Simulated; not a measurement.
## Molecular dynamics, with input and output: GaH₅O (part 1 of 4)

System: GaH₅O.
Method: RKS B3LYP-D4/def2-SVP.

It belongs to a series of runs on one base structure; here: dynamics from the highest image of the converged band. Figures and captions count atoms from 1; the log counts them from 0 in places.

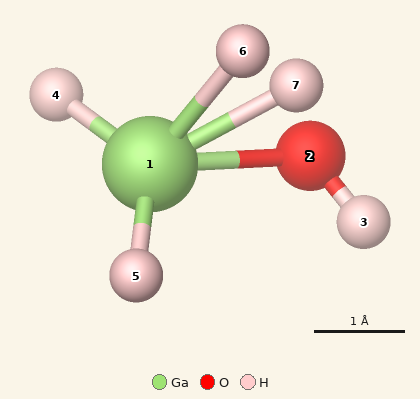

The starting structure (ball-and-stick view, seen at a tilt; atoms are numbered from 1 in the order of the input). Sticks mark near contacts. Bond lengths as drawn: Ga–H 1.56 to 1.87 Å, Ga–O 1.98 Å and H–O 0.97 Å.

Input file
```yaml
crystal:
  periodic: [false, false, false]
  atoms:
    - { symbol: Ga, position_ang: [0.001995, 0.155974, -0.034863] }
    - { symbol: O, position_ang: [0.024152, 0.010558, 1.936759] }
    - { symbol: H, position_ang: [-0.822326, -0.221093, 2.347095] }
    - { symbol: H, position_ang: [1.413882, -0.143498, -0.61928] }
    - { symbol: H, position_ang: [-1.426867, -0.060264, -0.631414] }
    - { symbol: H, position_ang: [0.042979, 1.872801, 0.699443] }
    - { symbol: H, position_ang: [0.005284, 1.248123, 1.47716] }
basis:
  gaussian: { orbitals: def2-SVP }
hamiltonian:
  xc: b3lyp
  dispersion: d4
md:
  timestep: 0.5
  n_steps: 200
  ensemble: nve
  temperature: 300.0
  initial_velocities: maxwell_boltzmann
  seed: 10578
```

Machine: 1 thread of Arm Neoverse V1, 24 GiB of memory available, shared host.

Run as:
```bash
dft run input.yaml --threads 1 --pin off --max-ram 2048MiB --backend cpu --events-out ev --progress --plain --runs-dir out
```

The program's output
```
Engine: dft, aarch64-unknown-linux-gnu
Functional definition: B3LYP
  parameter a0 = 0.2
  parameter ax = 0.72
  parameter ac = 0.81
  exchange = (1 - a0 - ax)*slater_x + ax*b88_x + a0*exact_x
  correlation = (1 - ac)*vwn_rpa_c + ac*lyp_c
756 factors; integrals over basis functions are off by at most 3.5e-4 eV
mean field evaluation 1: about -54493.4095 eV, gradient 5.4e1 eV
mean field evaluation 2: about -54474.1764 eV, gradient 1.1e2 eV
mean field evaluation 4: about -54498.2840 eV, gradient 5.8e0 eV
mean field evaluation 8: about -54498.3197 eV, gradient 1.3e-2 eV
mean field -54498.31969388 eV, -2002.7763084621 hartree, gradient 1.5e-5 eV, S^2 0.000000; 0 other end points of the search recorded, 0 dependent functions left out
the calculation of the forces begins
reference -54498.31992236 eV, -2002.7763168588 hartree; 22, 22 occupied and 49, 49 virtual orbitals, 756 factors
md step     0: t =     0.00 fs  T =   300.0 K  F+E_penalty+E_count = -54498.46441607 eV  E_kin = 0.193890 eV  conserved = -54498.27052608 eV  (23 SCF iters)
these checks for a lower state are left out or cut short: starts, cluster_reference, orbital_swaps, neighbouring_geometries, increment
756 factors; integrals over basis functions are off by at most 3.5e-4 eV
mean field evaluation 16: about -54498.3178 eV, gradient 1.5e-3 eV
mean field -54498.31814864 eV, -2002.7762516756 hartree, gradient 3.8e-5 eV, S^2 0.000000; 0 other end points of the search recorded, 0 dependent functions left out
the calculation of the forces begins
reference -54498.31837752 eV, -2002.7762600868 hartree; 22, 22 occupied and 49, 49 virtual orbitals, 756 factors
md step     1: t =     0.50 fs  T =   298.4 K  F+E_penalty+E_count = -54498.46339109 eV  E_kin = 0.192873 eV  conserved = -54498.27051843 eV  (23 SCF iters, 3 dispersion substeps)
[... from here on the SCF iterations and repeated set-up lines of each step are left out, up to the last step ...]
md step     2: t =     1.00 fs  T =   293.3 K  F+E_penalty+E_count = -54498.46007152 eV  E_kin = 0.189573 eV  conserved = -54498.27049895 eV  (24 SCF iters, 3 dispersion substeps)
md step     3: t =     1.50 fs  T =   285.2 K  F+E_penalty+E_count = -54498.45477510 eV  E_kin = 0.184306 eV  conserved = -54498.27046898 eV  (24 SCF iters, 3 dispersion substeps)
md step     4: t =     2.00 fs  T =   274.7 K  F+E_penalty+E_count = -54498.44797765 eV  E_kin = 0.177547 eV  conserved = -54498.27043107 eV  (24 SCF iters, 3 dispersion substeps)
md step     5: t =     2.50 fs  T =   262.9 K  F+E_penalty+E_count = -54498.44027242 eV  E_kin = 0.169885 eV  conserved = -54498.27038788 eV  (24 SCF iters, 3 dispersion substeps)
md step     6: t =     3.00 fs  T =   250.6 K  F+E_penalty+E_count = -54498.43232781 eV  E_kin = 0.161986 eV  conserved = -54498.27034215 eV  (24 SCF iters, 3 dispersion substeps)
md step     7: t =     3.50 fs  T =   239.1 K  F+E_penalty+E_count = -54498.42484481 eV  E_kin = 0.154548 eV  conserved = -54498.27029677 eV  (24 SCF iters, 3 dispersion substeps)
md step     8: t =     4.00 fs  T =   229.4 K  F+E_penalty+E_count = -54498.41851354 eV  E_kin = 0.148258 eV  conserved = -54498.27025508 eV  (24 SCF iters, 3 dispersion substeps)
md step     9: t =     4.50 fs  T =   222.4 K  F+E_penalty+E_count = -54498.41396480 eV  E_kin = 0.143745 eV  conserved = -54498.27022013 eV  (24 SCF iters, 3 dispersion substeps)
md step    10: t =     5.00 fs  T =   219.0 K  F+E_penalty+E_count = -54498.41171921 eV  E_kin = 0.141524 eV  conserved = -54498.27019507 eV  (24 SCF iters, 3 dispersion substeps)
md step    11: t =     5.50 fs  T =   219.6 K  F+E_penalty+E_count = -54498.41213850 eV  E_kin = 0.141956 eV  conserved = -54498.27018226 eV  (24 SCF iters, 3 dispersion substeps)
md step    12: t =     6.00 fs  T =   224.7 K  F+E_penalty+E_count = -54498.41539916 eV  E_kin = 0.145217 eV  conserved = -54498.27018243 eV  (24 SCF iters, 3 dispersion substeps)
md step    13: t =     6.50 fs  T =   234.1 K  F+E_penalty+E_count = -54498.42151588 eV  E_kin = 0.151321 eV  conserved = -54498.27019460 eV  (23 SCF iters, 3 dispersion substeps)
md step    14: t =     7.00 fs  T =   247.9 K  F+E_penalty+E_count = -54498.43042232 eV  E_kin = 0.160206 eV  conserved = -54498.27021627 eV  (23 SCF iters, 3 dispersion substeps)
md step    15: t =     7.50 fs  T =   265.8 K  F+E_penalty+E_count = -54498.44204394 eV  E_kin = 0.171796 eV  conserved = -54498.27024842 eV  (24 SCF iters, 3 dispersion substeps)
md step    16: t =     8.00 fs  T =   287.7 K  F+E_penalty+E_count = -54498.45621480 eV  E_kin = 0.185918 eV  conserved = -54498.27029634 eV  (24 SCF iters, 3 dispersion substeps)
md step    17: t =     8.50 fs  T =   312.7 K  F+E_penalty+E_count = -54498.47244870 eV  E_kin = 0.202088 eV  conserved = -54498.27036034 eV  (24 SCF iters, 3 dispersion substeps)
md step    18: t =     9.00 fs  T =   339.6 K  F+E_penalty+E_count = -54498.48987724 eV  E_kin = 0.219452 eV  conserved = -54498.27042546 eV  (24 SCF iters, 3 dispersion substeps)
md step    19: t =     9.50 fs  T =   366.9 K  F+E_penalty+E_count = -54498.50757646 eV  E_kin = 0.237114 eV  conserved = -54498.27046258 eV  (25 SCF iters, 3 dispersion substeps)
md step    20: t =    10.00 fs  T =   394.0 K  F+E_penalty+E_count = -54498.52510734 eV  E_kin = 0.254663 eV  conserved = -54498.27044416 eV  (24 SCF iters, 3 dispersion substeps)
md step    21: t =    10.50 fs  T =   421.7 K  F+E_penalty+E_count = -54498.54293178 eV  E_kin = 0.272566 eV  conserved = -54498.27036594 eV  (23 SCF iters, 3 dispersion substeps)
md step    22: t =    11.00 fs  T =   452.0 K  F+E_penalty+E_count = -54498.56240340 eV  E_kin = 0.292139 eV  conserved = -54498.27026467 eV  (22 SCF iters, 3 dispersion substeps)
md step    23: t =    11.50 fs  T =   487.3 K  F+E_penalty+E_count = -54498.58514443 eV  E_kin = 0.314935 eV  conserved = -54498.27020930 eV  (23 SCF iters, 3 dispersion substeps)
md step    24: t =    12.00 fs  T =   528.8 K  F+E_penalty+E_count = -54498.61199840 eV  E_kin = 0.341744 eV  conserved = -54498.27025488 eV  (23 SCF iters, 3 dispersion substeps)
md step    25: t =    12.50 fs  T =   575.3 K  F+E_penalty+E_count = -54498.64223658 eV  E_kin = 0.371843 eV  conserved = -54498.27039400 eV  (23 SCF iters, 3 dispersion substeps)
md step    26: t =    13.00 fs  T =   623.8 K  F+E_penalty+E_count = -54498.67370093 eV  E_kin = 0.403144 eV  conserved = -54498.27055661 eV  (23 SCF iters, 3 dispersion substeps)
md step    27: t =    13.50 fs  T =   670.3 K  F+E_penalty+E_count = -54498.70387668 eV  E_kin = 0.433217 eV  conserved = -54498.27065977 eV  (23 SCF iters, 3 dispersion substeps)
md step    28: t =    14.00 fs  T =   712.5 K  F+E_penalty+E_count = -54498.73115173 eV  E_kin = 0.460489 eV  conserved = -54498.27066231 eV  (23 SCF iters, 3 dispersion substeps)
md step    29: t =    14.50 fs  T =   750.2 K  F+E_penalty+E_count = -54498.75545348 eV  E_kin = 0.484874 eV  conserved = -54498.27057927 eV  (23 SCF iters, 3 dispersion substeps)
md step    30: t =    15.00 fs  T =   785.3 K  F+E_penalty+E_count = -54498.77801455 eV  E_kin = 0.507554 eV  conserved = -54498.27046038 eV  (23 SCF iters, 3 dispersion substeps)
md step    31: t =    15.50 fs  T =   820.4 K  F+E_penalty+E_count = -54498.80059595 eV  E_kin = 0.530236 eV  conserved = -54498.27035979 eV  (24 SCF iters, 3 dispersion substeps)
md step    32: t =    16.00 fs  T =   857.7 K  F+E_penalty+E_count = -54498.82467482 eV  E_kin = 0.554356 eV  conserved = -54498.27031844 eV  (24 SCF iters, 3 dispersion substeps)
md step    33: t =    16.50 fs  T =   898.2 K  F+E_penalty+E_count = -54498.85086666 eV  E_kin = 0.580506 eV  conserved = -54498.27036097 eV  (24 SCF iters, 3 dispersion substeps)
md step    34: t =    17.00 fs  T =   940.9 K  F+E_penalty+E_count = -54498.87856616 eV  E_kin = 0.608077 eV  conserved = -54498.27048915 eV  (24 SCF iters, 3 dispersion substeps)
md step    35: t =    17.50 fs  T =   982.9 K  F+E_penalty+E_count = -54498.90588270 eV  E_kin = 0.635219 eV  conserved = -54498.27066328 eV  (24 SCF iters, 3 dispersion substeps)
md step    36: t =    18.00 fs  T =  1020.3 K  F+E_penalty+E_count = -54498.93022142 eV  E_kin = 0.659425 eV  conserved = -54498.27079595 eV  (24 SCF iters, 3 dispersion substeps)
md step    37: t =    18.50 fs  T =  1050.4 K  F+E_penalty+E_count = -54498.94965508 eV  E_kin = 0.678871 eV  conserved = -54498.27078449 eV  (24 SCF iters, 3 dispersion substeps)
md step    38: t =    19.00 fs  T =  1073.6 K  F+E_penalty+E_count = -54498.96448257 eV  E_kin = 0.693891 eV  conserved = -54498.27059199 eV  (23 SCF iters, 3 dispersion substeps)
md step    39: t =    19.50 fs  T =  1094.5 K  F+E_penalty+E_count = -54498.97769922 eV  E_kin = 0.707378 eV  conserved = -54498.27032108 eV  (23 SCF iters, 3 dispersion substeps)
md step    40: t =    20.00 fs  T =  1119.0 K  F+E_penalty+E_count = -54498.99338739 eV  E_kin = 0.723216 eV  conserved = -54498.27017142 eV  (23 SCF iters, 3 dispersion substeps)
md step    41: t =    20.50 fs  T =  1150.4 K  F+E_penalty+E_count = -54499.01375842 eV  E_kin = 0.743491 eV  conserved = -54498.27026769 eV  (26 SCF iters, 3 dispersion substeps)
md step    42: t =    21.00 fs  T =  1186.5 K  F+E_penalty+E_count = -54499.03735748 eV  E_kin = 0.766828 eV  conserved = -54498.27052956 eV  (23 SCF iters, 3 dispersion substeps)
md step    43: t =    21.50 fs  T =  1221.5 K  F+E_penalty+E_count = -54499.06023846 eV  E_kin = 0.789485 eV  conserved = -54498.27075384 eV  (23 SCF iters, 3 dispersion substeps)
md step    44: t =    22.00 fs  T =  1250.5 K  F+E_penalty+E_count = -54499.07896845 eV  E_kin = 0.808169 eV  conserved = -54498.27079910 eV  (23 SCF iters, 3 dispersion substeps)
md step    45: t =    22.50 fs  T =  1272.0 K  F+E_penalty+E_count = -54499.09278676 eV  E_kin = 0.822114 eV  conserved = -54498.27067270 eV  (22 SCF iters, 3 dispersion substeps)
md step    46: t =    23.00 fs  T =  1289.0 K  F+E_penalty+E_count = -54499.10356989 eV  E_kin = 0.833091 eV  conserved = -54498.27047895 eV  (23 SCF iters, 3 dispersion substeps)
md step    47: t =    23.50 fs  T =  1305.8 K  F+E_penalty+E_count = -54499.11426548 eV  E_kin = 0.843936 eV  conserved = -54498.27032959 eV  (23 SCF iters, 3 dispersion substeps)
md step    48: t =    24.00 fs  T =  1325.8 K  F+E_penalty+E_count = -54499.12714947 eV  E_kin = 0.856854 eV  conserved = -54498.27029583 eV  (23 SCF iters, 3 dispersion substeps)
md step    49: t =    24.50 fs  T =  1349.7 K  F+E_penalty+E_count = -54499.14273553 eV  E_kin = 0.872338 eV  conserved = -54498.27039790 eV  (23 SCF iters, 3 dispersion substeps)
md step    50: t =    25.00 fs  T =  1375.3 K  F+E_penalty+E_count = -54499.15946853 eV  E_kin = 0.888863 eV  conserved = -54498.27060535 eV  (23 SCF iters, 3 dispersion substeps)
md step    51: t =    25.50 fs  T =  1397.7 K  F+E_penalty+E_count = -54499.17418356 eV  E_kin = 0.903352 eV  conserved = -54498.27083166 eV  (23 SCF iters, 3 dispersion substeps)
md step    52: t =    26.00 fs  T =  1411.9 K  F+E_penalty+E_count = -54499.18345569 eV  E_kin = 0.912506 eV  conserved = -54498.27094993 eV  (23 SCF iters, 3 dispersion substeps)
md step    53: t =    26.50 fs  T =  1415.3 K  F+E_penalty+E_count = -54499.18557465 eV  E_kin = 0.914715 eV  conserved = -54498.27085926 eV  (24 SCF iters, 3 dispersion substeps)
md step    54: t =    27.00 fs  T =  1410.2 K  F+E_penalty+E_count = -54499.18202607 eV  E_kin = 0.911438 eV  conserved = -54498.27058843 eV  (24 SCF iters, 3 dispersion substeps)
md step    55: t =    27.50 fs  T =  1402.8 K  F+E_penalty+E_count = -54499.17696278 eV  E_kin = 0.906636 eV  conserved = -54498.27032709 eV  (23 SCF iters, 3 dispersion substeps)
md step    56: t =    28.00 fs  T =  1398.8 K  F+E_penalty+E_count = -54499.17432978 eV  E_kin = 0.904041 eV  conserved = -54498.27028890 eV  (23 SCF iters, 3 dispersion substeps)
md step    57: t =    28.50 fs  T =  1399.1 K  F+E_penalty+E_count = -54499.17473442 eV  E_kin = 0.904233 eV  conserved = -54498.27050138 eV  (22 SCF iters, 3 dispersion substeps)
md step    58: t =    29.00 fs  T =  1399.1 K  F+E_penalty+E_count = -54499.17504403 eV  E_kin = 0.904266 eV  conserved = -54498.27077802 eV  (24 SCF iters, 3 dispersion substeps)
md step    59: t =    29.50 fs  T =  1392.8 K  F+E_penalty+E_count = -54499.17110352 eV  E_kin = 0.900195 eV  conserved = -54498.27090895 eV  (23 SCF iters, 3 dispersion substeps)
md step    60: t =    30.00 fs  T =  1377.2 K  F+E_penalty+E_count = -54499.16088900 eV  E_kin = 0.890060 eV  conserved = -54498.27082857 eV  (24 SCF iters, 3 dispersion substeps)
md step    61: t =    30.50 fs  T =  1353.8 K  F+E_penalty+E_count = -54499.14558220 eV  E_kin = 0.874964 eV  conserved = -54498.27061801 eV  (23 SCF iters, 3 dispersion substeps)
md step    62: t =    31.00 fs  T =  1327.6 K  F+E_penalty+E_count = -54499.12841228 eV  E_kin = 0.858006 eV  conserved = -54498.27040621 eV  (23 SCF iters, 3 dispersion substeps)
md step    63: t =    31.50 fs  T =  1303.4 K  F+E_penalty+E_count = -54499.11266886 eV  E_kin = 0.842377 eV  conserved = -54498.27029212 eV  (22 SCF iters, 3 dispersion substeps)
md step    64: t =    32.00 fs  T =  1284.0 K  F+E_penalty+E_count = -54499.10014863 eV  E_kin = 0.829830 eV  conserved = -54498.27031846 eV  (23 SCF iters, 3 dispersion substeps)
md step    65: t =    32.50 fs  T =  1268.8 K  F+E_penalty+E_count = -54499.09048735 eV  E_kin = 0.820015 eV  conserved = -54498.27047239 eV  (24 SCF iters, 3 dispersion substeps)
md step    66: t =    33.00 fs  T =  1254.3 K  F+E_penalty+E_count = -54499.08135912 eV  E_kin = 0.810676 eV  conserved = -54498.27068279 eV  (23 SCF iters, 3 dispersion substeps)
md step    67: t =    33.50 fs  T =  1235.9 K  F+E_penalty+E_count = -54499.06958767 eV  E_kin = 0.798760 eV  conserved = -54498.27082752 eV  (23 SCF iters, 3 dispersion substeps)
md step    68: t =    34.00 fs  T =  1210.4 K  F+E_penalty+E_count = -54499.05305751 eV  E_kin = 0.782274 eV  conserved = -54498.27078333 eV  (22 SCF iters, 3 dispersion substeps)
md step    69: t =    34.50 fs  T =  1179.1 K  F+E_penalty+E_count = -54499.03257338 eV  E_kin = 0.762048 eV  conserved = -54498.27052554 eV  (22 SCF iters, 3 dispersion substeps)
md step    70: t =    35.00 fs  T =  1148.0 K  F+E_penalty+E_count = -54499.01214232 eV  E_kin = 0.741944 eV  conserved = -54498.27019800 eV  (22 SCF iters, 3 dispersion substeps)
md step    71: t =    35.50 fs  T =  1124.4 K  F+E_penalty+E_count = -54498.99673548 eV  E_kin = 0.726699 eV  conserved = -54498.27003651 eV  (22 SCF iters, 3 dispersion substeps)
md step    72: t =    36.00 fs  T =  1111.9 K  F+E_penalty+E_count = -54498.98880344 eV  E_kin = 0.718651 eV  conserved = -54498.27015243 eV  (23 SCF iters, 3 dispersion substeps)
md step    73: t =    36.50 fs  T =  1108.2 K  F+E_penalty+E_count = -54498.98665875 eV  E_kin = 0.716241 eV  conserved = -54498.27041735 eV  (22 SCF iters, 3 dispersion substeps)
md step    74: t =    37.00 fs  T =  1107.4 K  F+E_penalty+E_count = -54498.98633776 eV  E_kin = 0.715737 eV  conserved = -54498.27060046 eV  (23 SCF iters, 3 dispersion substeps)
md step    75: t =    37.50 fs  T =  1105.4 K  F+E_penalty+E_count = -54498.98501822 eV  E_kin = 0.714439 eV  conserved = -54498.27057879 eV  (22 SCF iters, 3 dispersion substeps)
md step    76: t =    38.00 fs  T =  1102.5 K  F+E_penalty+E_count = -54498.98295030 eV  E_kin = 0.712556 eV  conserved = -54498.27039457 eV  (22 SCF iters, 3 dispersion substeps)
md step    77: t =    38.50 fs  T =  1102.8 K  F+E_penalty+E_count = -54498.98290823 eV  E_kin = 0.712733 eV  conserved = -54498.27017548 eV  (23 SCF iters, 3 dispersion substeps)
md step    78: t =    39.00 fs  T =  1111.3 K  F+E_penalty+E_count = -54498.98825655 eV  E_kin = 0.718217 eV  conserved = -54498.27003993 eV  (22 SCF iters, 3 dispersion substeps)
md step    79: t =    39.50 fs  T =  1131.1 K  F+E_penalty+E_count = -54499.00109289 eV  E_kin = 0.731040 eV  conserved = -54498.27005271 eV  (22 SCF iters, 3 dispersion substeps)
md step    80: t =    40.00 fs  T =  1162.0 K  F+E_penalty+E_count = -54499.02121939 eV  E_kin = 0.751001 eV  conserved = -54498.27021847 eV  (22 SCF iters, 3 dispersion substeps)
md step    81: t =    40.50 fs  T =  1200.0 K  F+E_penalty+E_count = -54499.04606576 eV  E_kin = 0.775585 eV  conserved = -54498.27048093 eV  (22 SCF iters, 3 dispersion substeps)
md step    82: t =    41.00 fs  T =  1239.1 K  F+E_penalty+E_count = -54499.07157849 eV  E_kin = 0.800852 eV  conserved = -54498.27072632 eV  (22 SCF iters, 3 dispersion substeps)
md step    83: t =    41.50 fs  T =  1273.7 K  F+E_penalty+E_count = -54499.09401724 eV  E_kin = 0.823198 eV  conserved = -54498.27081926 eV  (22 SCF iters, 3 dispersion substeps)
md step    84: t =    42.00 fs  T =  1301.8 K  F+E_penalty+E_count = -54499.11202778 eV  E_kin = 0.841337 eV  conserved = -54498.27069062 eV  (22 SCF iters, 3 dispersion substeps)
md step    85: t =    42.50 fs  T =  1326.3 K  F+E_penalty+E_count = -54499.12760086 eV  E_kin = 0.857169 eV  conserved = -54498.27043210 eV  (22 SCF iters, 3 dispersion substeps)
md step    86: t =    43.00 fs  T =  1352.8 K  F+E_penalty+E_count = -54499.14460452 eV  E_kin = 0.874335 eV  conserved = -54498.27026932 eV  (22 SCF iters, 3 dispersion substeps)
md step    87: t =    43.50 fs  T =  1384.9 K  F+E_penalty+E_count = -54499.16541587 eV  E_kin = 0.895047 eV  conserved = -54498.27036889 eV  (22 SCF iters, 3 dispersion substeps)
md step    88: t =    44.00 fs  T =  1420.1 K  F+E_penalty+E_count = -54499.18849829 eV  E_kin = 0.917834 eV  conserved = -54498.27066423 eV  (23 SCF iters, 3 dispersion substeps)
md step    89: t =    44.50 fs  T =  1452.0 K  F+E_penalty+E_count = -54499.20936661 eV  E_kin = 0.938440 eV  conserved = -54498.27092635 eV  (22 SCF iters, 3 dispersion substeps)
md step    90: t =    45.00 fs  T =  1474.5 K  F+E_penalty+E_count = -54499.22395223 eV  E_kin = 0.952967 eV  conserved = -54498.27098492 eV  (22 SCF iters, 3 dispersion substeps)
md step    91: t =    45.50 fs  T =  1486.0 K  F+E_penalty+E_count = -54499.23121623 eV  E_kin = 0.960377 eV  conserved = -54498.27083919 eV  (22 SCF iters, 3 dispersion substeps)
md step    92: t =    46.00 fs  T =  1489.5 K  F+E_penalty+E_count = -54499.23326576 eV  E_kin = 0.962660 eV  conserved = -54498.27060608 eV  (23 SCF iters, 3 dispersion substeps)
md step    93: t =    46.50 fs  T =  1490.3 K  F+E_penalty+E_count = -54499.23362393 eV  E_kin = 0.963207 eV  conserved = -54498.27041664 eV  (23 SCF iters, 3 dispersion substeps)
md step    94: t =    47.00 fs  T =  1492.8 K  F+E_penalty+E_count = -54499.23518187 eV  E_kin = 0.964825 eV  conserved = -54498.27035686 eV  (23 SCF iters, 3 dispersion substeps)
md step    95: t =    47.50 fs  T =  1498.4 K  F+E_penalty+E_count = -54499.23883385 eV  E_kin = 0.968384 eV  conserved = -54498.27044983 eV  (22 SCF iters, 3 dispersion substeps)
md step    96: t =    48.00 fs  T =  1504.6 K  F+E_penalty+E_count = -54499.24309982 eV  E_kin = 0.972444 eV  conserved = -54498.27065594 eV  (23 SCF iters, 3 dispersion substeps)
md step    97: t =    48.50 fs  T =  1506.9 K  F+E_penalty+E_count = -54499.24475870 eV  E_kin = 0.973884 eV  conserved = -54498.27087452 eV  (23 SCF iters, 3 dispersion substeps)
md step    98: t =    49.00 fs  T =  1500.0 K  F+E_penalty+E_count = -54499.24045084 eV  E_kin = 0.969481 eV  conserved = -54498.27096979 eV  (22 SCF iters, 3 dispersion substeps)
md step    99: t =    49.50 fs  T =  1482.2 K  F+E_penalty+E_count = -54499.22877929 eV  E_kin = 0.957933 eV  conserved = -54498.27084666 eV  (23 SCF iters, 3 dispersion substeps)
md step   100: t =    50.00 fs  T =  1456.2 K  F+E_penalty+E_count = -54499.21168205 eV  E_kin = 0.941129 eV  conserved = -54498.27055353 eV  (23 SCF iters, 3 dispersion substeps)
```

Run time: the B3LYP-D4/def2-SVP dynamics run behind this (7 atoms in its input) took 6.8 min (wall time) on one thread of Arm Neoverse V1. The machine was shared, and the program was a development build.
